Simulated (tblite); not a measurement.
# Geometry relaxation, with input and output: C₉H₁₁FO

System: C₉H₁₁FO (1-(2-fluorophenyl)propan-1-ol), SMILES CC[C@@H](O)c1ccccc1F.
Method: GFN2-xTB geometry optimisation, gas phase (tblite 0.8.0).

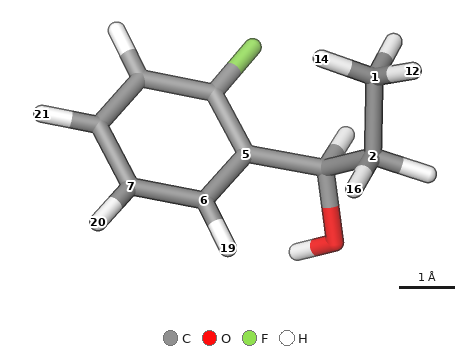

Figure 1. The input geometry (stick view, seen at a tilt; atoms are numbered from 1 in the order of the input). Bond lengths as drawn: C–C 1.39 to 1.54 Å, C–F 1.34 Å, C–H 1.08 to 1.11 Å, C–O 1.45 Å and H–O 0.97 Å.

### Input file
```
{"job": {"kind": "relax", "xc": "GFN2-xTB", "basis": "xTB"}, "charge": 0, "multiplicity": 1}
C     -2.326200    -0.374900     1.134200
C     -2.144200     0.376300    -0.187200
C     -1.006500    -0.211100    -1.041600
O     -1.043800     0.476200    -2.315400
C      0.356800    -0.062700    -0.428500
C      0.984200     1.189300    -0.348900
C      2.257400     1.310500     0.226300
C      2.914100     0.183300     0.731100
C      2.295500    -1.071200     0.649600
C      1.023200    -1.179000     0.077200
F      0.448400    -2.389000     0.013100
H     -3.201500     0.031400     1.673900
H     -2.522200    -1.435600     0.969200
H     -1.457300    -0.273800     1.784000
H     -3.080800     0.347000    -0.744200
H     -1.962100     1.435900     0.038900
H     -1.227500    -1.257600    -1.257200
H     -0.219900     0.231700    -2.768800
H      0.490300     2.083300    -0.721500
H      2.739900     2.283900     0.298900
H      3.890000     0.278000     1.180600
H      2.781800    -1.952600     1.035400
```

The first line tells a small driver script what to run in tblite; the rest is the geometry in Å.

Launch command:
```bash
OMP_NUM_THREADS=1 python <driver script> task.json out
```

### The program's output
```
step      E/eV     max force
  0    -916.06735    1.287
  1    -916.12771    0.429
  2    -916.14313    0.275
  3    -916.15509    0.286
  4    -916.16139    0.161
  5    -916.16532    0.152
  6    -916.16841    0.165
  7    -916.17144    0.143
  8    -916.17388    0.091
  9    -916.17530    0.088
 10    -916.17621    0.069
 11    -916.17706    0.068
 12    -916.17787    0.060
 13    -916.17847    0.053
 14    -916.17890    0.049
 15    -916.17937    0.058
 16    -916.18004    0.059
 17    -916.18079    0.061
 18    -916.18135    0.049
 19    -916.18171    0.043
 20    -916.18204    0.054
 21    -916.18245    0.052
 22    -916.18286    0.045
 23    -916.18316    0.033
 24    -916.18334    0.031
 25    -916.18352    0.030
 26    -916.18374    0.041
 27    -916.18401    0.040
 28    -916.18429    0.036
 29    -916.18457    0.033
 30    -916.18485    0.040
 31    -916.18513    0.037
 32    -916.18541    0.038
 33    -916.18574    0.038
 34    -916.18611    0.045
 35    -916.18648    0.052
 36    -916.18680    0.059
 37    -916.18709    0.041
 38    -916.18740    0.043
 39    -916.18776    0.053
 40    -916.18803    0.043
 41    -916.18824    0.030
 42    -916.18842    0.036
 43    -916.18859    0.046
 44    -916.18875    0.040
 45    -916.18888    0.020
 46    -916.18896    0.020
 47    -916.18904    0.025
 48    -916.18912    0.034
 49    -916.18922    0.032
 50    -916.18932    0.023
 51    -916.18941    0.023
 52    -916.18952    0.031
 53    -916.18965    0.037
 54    -916.18979    0.033
 55    -916.18991    0.027
 56    -916.19002    0.024
 57    -916.19011    0.022
 58    -916.19021    0.022
 59    -916.19029    0.017
 60    -916.19035    0.016
 61    -916.19039    0.014
 62    -916.19044    0.014
 63    -916.19048    0.014
 64    -916.19051    0.015
 65    -916.19054    0.015
 66    -916.19057    0.014
 67    -916.19061    0.013
 68    -916.19065    0.015
 69    -916.19070    0.016
 70    -916.19075    0.016
 71    -916.19082    0.019
 72    -916.19088    0.017
 73    -916.19094    0.016
 74    -916.19099    0.016
 75    -916.19105    0.019
 76    -916.19111    0.022
 77    -916.19116    0.017
 78    -916.19120    0.014
 79    -916.19124    0.012
 80    -916.19127    0.012
 81    -916.19130    0.012
 82    -916.19133    0.012
 83    -916.19137    0.014
 84    -916.19141    0.014
 85    -916.19145    0.013
 86    -916.19148    0.011
 87    -916.19150    0.010
```

### Trajectory as extended XYZ (Å, eV, eV/Å), 5 of the 88 frames kept, from step=0 to step=87
```
22
Properties=species:S:1:pos:R:3:forces:R:3 step=0 energy=-916.06735
C    -2.3262   -0.3749    1.1342   -0.4910   0.1090   0.1940
C    -2.1442    0.3763   -0.1872    0.0620   0.0960   0.5350
C    -1.0065   -0.2111   -1.0416   -0.5150   0.7880  -0.8770
O    -1.0438    0.4762   -2.3154    0.4570  -0.3110   0.4340
C     0.3568   -0.0627   -0.4285    0.1740   0.2600   0.3320
C     0.9842    1.1893   -0.3489    0.6030  -0.2520   0.3830
C     2.2574    1.3105    0.2263   -0.2850  -0.4160  -0.0190
C     2.9141    0.1833    0.7311   -0.8290  -0.1840  -0.3850
C     2.2955   -1.0712    0.6496   -0.2120   0.6060  -0.1470
C     1.0232   -1.1790    0.0772    0.8810   0.7820   0.2570
F     0.4484   -2.3890    0.0131   -0.1090  -0.2330  -0.0080
H    -3.2015    0.0314    1.6739    0.4390  -0.1270  -0.2510
H    -2.5222   -1.4356    0.9692    0.1280   0.1050  -0.0600
H    -1.4573   -0.2738    1.7840   -0.0150  -0.0130  -0.1300
H    -3.0808    0.3470   -0.7442    0.1290  -0.1690  -0.2020
H    -1.9621    1.4359    0.0389    0.2200  -0.2210  -0.1620
H    -1.2275   -1.2576   -1.2572    0.0090  -0.3080   0.2120
H    -0.2199    0.2317   -2.7688   -0.3940   0.1860  -0.0100
H     0.4903    2.0833   -0.7215    0.0060  -0.3590   0.0130
H     2.7399    2.2839    0.2989   -0.2060  -0.2760  -0.0740
H     3.8900    0.2780    1.1806   -0.0300  -0.0390  -0.0180
H     2.7818   -1.9526    1.0354   -0.0190  -0.0240  -0.0180
22
Properties=species:S:1:pos:R:3:forces:R:3 step=22 energy=-916.18286
C    -2.3052   -0.3738    1.1227    0.0050  -0.0100   0.0080
C    -2.1281    0.3854   -0.1826    0.0230   0.0050  -0.0050
C    -1.0096   -0.1909   -1.0610    0.0080   0.0040  -0.0100
O    -1.0455    0.5352   -2.2786    0.0230  -0.0240   0.0290
C     0.3455   -0.0678   -0.3960   -0.0150  -0.0160  -0.0390
C     0.9763    1.1687   -0.3183   -0.0200  -0.0180  -0.0010
C     2.2336    1.2955    0.2431   -0.0200   0.0040  -0.0260
C     2.8919    0.1813    0.7355   -0.0210   0.0120   0.0170
C     2.2852   -1.0604    0.6768   -0.0180  -0.0040  -0.0080
C     1.0254   -1.1662    0.1154   -0.0130   0.0230   0.0010
F     0.4521   -2.3914    0.0586   -0.0070   0.0230  -0.0120
H    -3.1530    0.0240    1.6741   -0.0080   0.0090   0.0050
H    -2.4844   -1.4286    0.9309    0.0010  -0.0290  -0.0040
H    -1.4192   -0.2839    1.7466    0.0340  -0.0060   0.0060
H    -3.0482    0.3502   -0.7681    0.0110  -0.0010   0.0030
H    -1.8991    1.4330    0.0171   -0.0050   0.0120   0.0040
H    -1.2217   -1.2551   -1.2547    0.0140   0.0260   0.0030
H    -0.3272    0.2362   -2.8467   -0.0150  -0.0110   0.0090
H     0.4629    2.0302   -0.7194    0.0180  -0.0040  -0.0070
H     2.7044    2.2649    0.2882    0.0120   0.0250   0.0080
H     3.8767    0.2773    1.1653    0.0110  -0.0060   0.0100
H     2.7769   -1.9445    1.0503   -0.0180  -0.0150   0.0070
22
Properties=species:S:1:pos:R:3:forces:R:3 step=44 energy=-916.18875
C    -2.2393   -0.3992    1.1208   -0.0030  -0.0050   0.0040
C    -2.1060    0.3903   -0.1729    0.0020  -0.0040   0.0050
C    -1.0122   -0.1752   -1.0880    0.0070  -0.0010   0.0030
O    -1.0691    0.5520   -2.3004   -0.0270   0.0280  -0.0070
C     0.3458   -0.0529   -0.4335    0.0100  -0.0010   0.0170
C     0.9862    1.1777   -0.3547    0.0060   0.0030  -0.0030
C     2.2262    1.2997    0.2460    0.0090  -0.0050  -0.0100
C     2.8543    0.1859    0.7787    0.0020   0.0000  -0.0010
C     2.2384   -1.0514    0.7134    0.0110  -0.0010  -0.0020
C     0.9971   -1.1501    0.1131    0.0140  -0.0140  -0.0020
F     0.4103   -2.3687    0.0523    0.0010  -0.0050   0.0000
H    -3.0615   -0.0092    1.7149    0.0010   0.0130   0.0100
H    -2.4352   -1.4483    0.9109    0.0030  -0.0060  -0.0050
H    -1.3264   -0.3330    1.7091   -0.0060   0.0040   0.0080
H    -3.0443    0.3673   -0.7289    0.0080  -0.0060  -0.0050
H    -1.8684    1.4335    0.0404   -0.0090   0.0020   0.0070
H    -1.2254   -1.2382   -1.2786   -0.0070  -0.0080  -0.0110
H    -0.4164    0.1958   -2.9118    0.0200   0.0040  -0.0040
H     0.4961    2.0393   -0.7825   -0.0020   0.0000  -0.0110
H     2.7073    2.2649    0.2966   -0.0130  -0.0050  -0.0050
H     3.8255    0.2763    1.2412   -0.0160   0.0030   0.0030
H     2.7067   -1.9372    1.1131   -0.0140   0.0030   0.0090
22
Properties=species:S:1:pos:R:3:forces:R:3 step=65 energy=-916.19054
C    -2.2192   -0.4102    1.1289    0.0010  -0.0020   0.0040
C    -2.0989    0.3801   -0.1655   -0.0020  -0.0020   0.0030
C    -1.0134   -0.1727   -1.0999   -0.0050   0.0050  -0.0050
O    -1.0854    0.5800   -2.2964    0.0050   0.0000  -0.0080
C     0.3484   -0.0585   -0.4524   -0.0060   0.0020  -0.0010
C     0.9948    1.1696   -0.3863    0.0010  -0.0010  -0.0040
C     2.2263    1.2950    0.2302    0.0030   0.0010  -0.0050
C     2.8379    0.1880    0.7948   -0.0040   0.0000   0.0040
C     2.2205   -1.0486    0.7331   -0.0030  -0.0030   0.0010
C     0.9904   -1.1527    0.1112   -0.0030   0.0000  -0.0050
F     0.4043   -2.3714    0.0485   -0.0080  -0.0010   0.0130
H    -3.0330   -0.0144    1.7312   -0.0020  -0.0070   0.0030
H    -2.4206   -1.4589    0.9219    0.0000   0.0000  -0.0040
H    -1.3014   -0.3463    1.7098    0.0050   0.0030  -0.0030
H    -3.0429    0.3553   -0.7116    0.0050  -0.0020  -0.0040
H    -1.8637    1.4239    0.0489   -0.0030  -0.0040  -0.0010
H    -1.2293   -1.2317   -1.3111    0.0050   0.0020   0.0090
H    -0.4210    0.2538   -2.9126    0.0020   0.0070   0.0000
H     0.5144    2.0258   -0.8357   -0.0020   0.0010   0.0050
H     2.7097    2.2590    0.2724    0.0020   0.0050   0.0000
H     3.7958    0.2836    1.2826    0.0040   0.0010  -0.0060
H     2.6758   -1.9294    1.1571    0.0010  -0.0070   0.0030
22
Properties=species:S:1:pos:R:3:forces:R:3 step=87 energy=-916.19150
C    -2.2056   -0.4264    1.1267    0.0010  -0.0010   0.0020
C    -2.1050    0.3708   -0.1650   -0.0010  -0.0020  -0.0010
C    -1.0157   -0.1640   -1.1056    0.0040   0.0000   0.0050
O    -1.0883    0.6026   -2.2926   -0.0010  -0.0010   0.0040
C     0.3437   -0.0531   -0.4536    0.0020   0.0040   0.0030
C     1.0023    1.1692   -0.4032    0.0020   0.0040   0.0040
C     2.2346    1.2907    0.2125    0.0050  -0.0040  -0.0040
C     2.8351    0.1847    0.7908    0.0020  -0.0030   0.0000
C     2.2026   -1.0454    0.7508   -0.0010   0.0000  -0.0030
C     0.9709   -1.1450    0.1312    0.0000   0.0020  -0.0010
F     0.3680   -2.3565    0.0934   -0.0010   0.0040   0.0000
H    -3.0218   -0.0482    1.7367   -0.0080  -0.0040  -0.0050
H    -2.3897   -1.4769    0.9139    0.0000  -0.0030   0.0070
H    -1.2854   -0.3488    1.7020    0.0030  -0.0020   0.0050
H    -3.0511    0.3325   -0.7064   -0.0010   0.0060  -0.0060
H    -1.8835    1.4174    0.0505   -0.0030  -0.0020   0.0020
H    -1.2255   -1.2221   -1.3286    0.0010   0.0040  -0.0040
H    -0.3976    0.3105   -2.8968   -0.0020  -0.0020  -0.0080
H     0.5302    2.0254   -0.8618   -0.0040  -0.0020  -0.0010
H     2.7266    2.2510    0.2434    0.0040  -0.0040  -0.0040
H     3.7973    0.2757    1.2709   -0.0010   0.0030   0.0060
H     2.6473   -1.9246    1.1899   -0.0010   0.0020  -0.0020
```

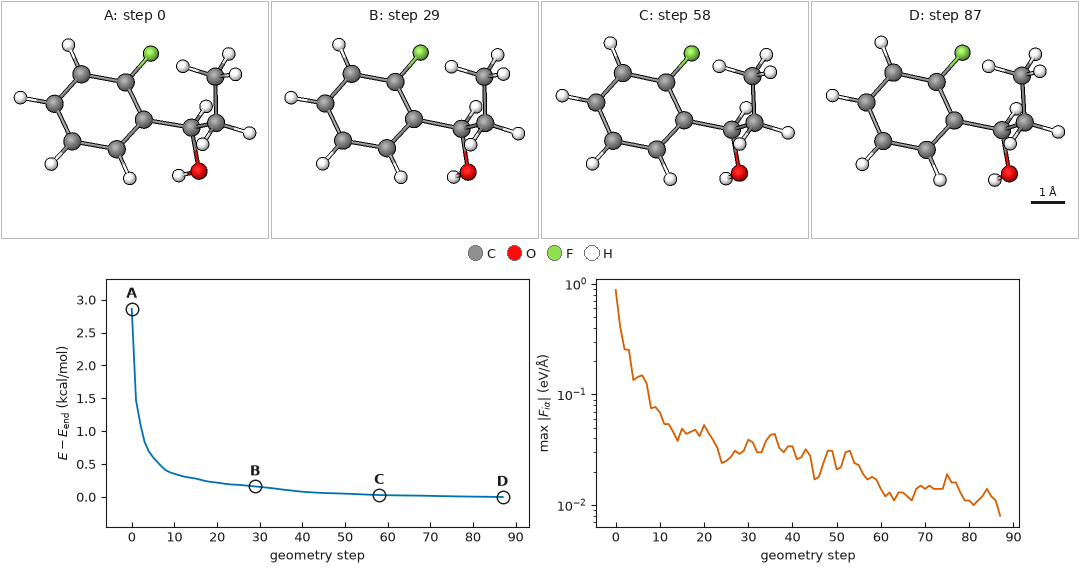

Figure 2. Frames of the relaxation (ball-and-stick view, seen at a tilt) above the curves, on which the letters mark them (steps are counted from 0).

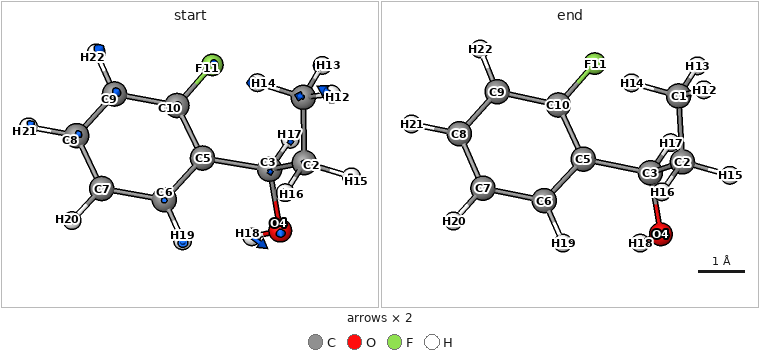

Figure 3. Before (left) and after (right) the relaxation, at one scale (ball-and-stick view, seen at a tilt). The blue arrows give the displacements, magnified 2 times. The largest move after the best rigid fit is that of H18, 0.23 Å. By element the largest moves are H 0.23 Å, C 0.14 Å, O 0.14 Å, F 0.12 Å. Among the contacts that change: C3–O4 1.448 → 1.415 Å, C6–C7 1.402 → 1.383 Å, C1–H12 1.106 → 1.087 Å, C5–C6 1.403 → 1.389 Å. Among the angles that change: O4–C3–H17 106.0° → 109.9°, C2–C3–C5 114.0° → 110.4°, C3–O4–H18 105.6° → 109.0°. After 87 geometry steps the energy has fallen by 2.86 kcal/mol. Largest force component: 0.88 eV/Å at the start, 0.008 eV/Å at the end. (Atoms are counted from 1 in the order of the input.)

### Key numbers

```tsv
quantity	value
outcome	converged
total energy	−916.1915 eV
hardware	1 CPU thread, shared host
wall time	0.73 s
peak memory	0.18 GiB
```

Hardware: one thread of Arm Neoverse V1. The machine was shared with other jobs.
